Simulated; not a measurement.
# Run report: TaRu2, single-point calculation

The run: single-point calculation of TaRu2 (P-62m, 6 atoms in the cell). Method and program: DFT, PBE, paw_fr, spin-orbit coupling.

The structure was made by a generator, so it may or may not be a known phase. The run did not end well. Figures and captions count atoms from 1; the log counts them from 0 in places.

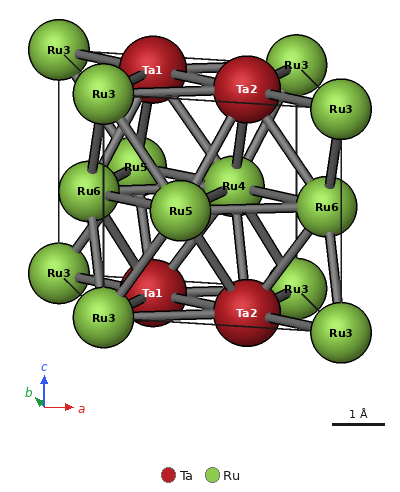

*The structure as given in the input (ball-and-stick view of the cell of the calculation, seen slightly off an axis; atoms are numbered from 1 in the order of the input).*

Near neighbours in the crystal (not all of them lie inside the picture): Ta has 9 Ru at 2.75 to 2.83 Å and 3 Ta at 2.83 Å; Ru has 6 Ru at 2.71 Å and 6 Ta at 2.83 Å; Ru has 8 Ru at 2.71 to 2.87 Å and 4 Ta at 2.75 Å.

Input:
```yaml
crystal:
  lattice:
    - [4.8949878353, 0.0, 0.0]
    - [-2.4474939176, 4.2391838166, 0.0]
    - [0.0, 0.0, 4.4030817327]
  atoms:
    - { symbol: Ta, position: [0.3333333333, 0.6666666667, 0.0] }
    - { symbol: Ta, position: [0.6666666667, 0.3333333333, 0.0] }
    - { symbol: Ru, position: [0.0, 0.0, 0.0] }
    - { symbol: Ru, position: [0.675688648, 0.675688648, 0.5] }
    - { symbol: Ru, position: [0.324311352, 0.0, 0.5] }
    - { symbol: Ru, position: [0.0, 0.324311352, 0.5] }
basis:
  ecutwfc: "800 eV"
kpoints:
  mp_grid: { grid: [12, 12, 8] }
hamiltonian:
  xc: pbe
  pseudopotentials: { kind: paw_fr }
scf:
  occupations: { method: gaussian, width: 0.1 }
output:
  forces: true
  eigenvalues: true
  stress: true
magnetization:
  noncollinear: true
  spin_orbit: true
```

Command:
```bash
dft run input.yaml --threads 1 --pin off --max-ram 2560MiB --backend cpu --events-out ev --progress --plain --runs-dir out
```

Log:
```
Engine: dft, x86_64-unknown-linux-gnu
Pseudopotentials: kind: paw_fr
Pseudopotential: Ta, paw_fr, valence charge 13, recommended cutoff 420 eV (normal), Ta.paw#standard-fr
Pseudopotential: Ru, paw_fr, valence charge 16, recommended cutoff 420 eV (normal), Ru.paw#standard-fr
Functional definition: PBE
  parameter kappa = 0.804
  parameter beta = 0.06672455060314922
  exchange = pbe_x(kappa = kappa, mu = beta*pi^2/3)
  correlation = pbe_c(beta = beta)
non-collinear run that drives no moment, with spin-orbit: no starting moment large enough to seed its density (crystal.atoms[].spin), no starting occupations that ask for one, no magnetisation constraint and no magnetic field, so the semilocal B_xc is pinned to zero
Crystal: 6 atoms, lattice volume = 91.367 Å³
Basis set: ecut = 800 eV, 4677 PW (Γ), exchange–correlation on 96×96×90 points (8 copies of the dense FFT grid, shifted against one another)
Bands: 108, of which v1, the nominal top of the filled ones, is band 90 counted from 1 (89 counted from 0)
Symmetry: 12 space group operations + 12 with time reversal
Magnetic group: BNS 189.222 (UNI 1452), of the structure as read, at distance tolerance 4.5e-5 Å
k-points: 95 of 1152 (time reversal used)
Projection manifold: j_resolved (fully-relativistic pseudo-atomic orbitals)
Non-local potential: Ta, projectors of the file, l = 0: 3, l = 1: 4, l = 2: 4, l = 3: 2
Non-local potential: Ru, projectors of the file, l = 0: 3, l = 1: 4, l = 2: 4, l = 3: 2
PAW form: soft (Blöchl's): semilocal exchange-correlation on the pseudo side does not see the compensation charge
PAW one-centre angular grid: Ta, 590 points (default); XC on 64 Gauss nodes
PAW one-centre angular grid: Ru, 590 points (default); XC on 64 Gauss nodes
Initial density: superposition of atomic densities (chi_scale 0.1, normalization cell, long waves kept (reshape's long-wave potential 0.00 eV rms))
Initial wavefunctions: pseudopotential atomic-orbital guess
Functional: x = pbe(κ = 0.804, μ = 0.2195149727645171), c = pbe(β = 0.06672455060314922)
SCF iter   1: F=—  HF=-43447.406667 eV  |F-HF|=—  |Δ(HF+E_count)|=         —  Δρ=2.57e-1  dr2=1.36e2  dr2_m=0.00e0 (ungated)  ethr=3.10e-3  |M|=0.00e0 ∫|m|=0.00e0 μB  |m|>n=0.0e0 m-floor=0.0e0 τ_xc=0.0e0  β_m=0.30  ⟨swp⟩=6.5  Hψ=41315  notcnv=0  defer=13
preconditioner: auto → Kerker (q_TF=auto, 2.721 Å⁻¹)  [metal: Δε(μ)=0.003 eV  Ē_g=4.918 eV  σ=0.100 eV  W_gap=0.02  n_scr=26 (ndim 8)  ℏωp=25.2 eV  f_vac=0.000  D(μ)=6.84/eV (n_scr^D=70)]
spin=Noncollinear: Kerker preconditioning applied to the charge; magnetization (m_x, m_y, m_z) channels mix plain (no charge-response kernel on spin).
SCF iter   2: F=—  HF=-43432.843016 eV  |F-HF|=—  |Δ(HF+E_count)|=    1.46e1  Δρ=8.52e-2  dr2=1.23e1  dr2_m=0.00e0 (ungated)  ethr=3.10e-3  |M|=0.00e0 ∫|m|=0.00e0 μB  |m|>n=0.0e0 m-floor=0.0e0 τ_xc=0.0e0  β_m=0.36  ⟨swp⟩=4.4  Hψ=22178  notcnv=0  defer=901
SCF iter   3: F=—  HF=-43431.373469 eV  |F-HF|=—  |Δ(HF+E_count)|=    1.47e0  Δρ=3.17e-2  dr2=7.08e-1  dr2_m=0.00e0 (ungated)  ethr=3.10e-3  |M|=0.00e0 ∫|m|=0.00e0 μB  |m|>n=0.0e0 m-floor=0.0e0 τ_xc=0.0e0  β_m=0.52  ⟨swp⟩=3.5  Hψ=16395  notcnv=0  defer=870
```

What the run reported:

```json
{"quantity": "outcome", "value": "stopped at the time limit"}
{"quantity": "space group (tolerance 0.01 Å)", "value": "P-62m (189)"}
{"quantity": "hardware", "value": "1 thread of Intel Xeon @ 2.50GHz (Skylake/Cascade Lake), 189 GiB of memory available, shared host"}
{"quantity": "wall time", "value": "6.8 min"}
{"quantity": "peak memory", "value": "2.4 GiB"}
```

What went wrong:

Settings chosen away from the usual ones: hamiltonian.pseudopotentials set to {"kind": "paw_fr"}; magnetization set to {"noncollinear": true, "spin_orbit": true}; basis.ecutwfc set to 800 eV (from 420). The run was cut off by its time limit, so the output is incomplete.
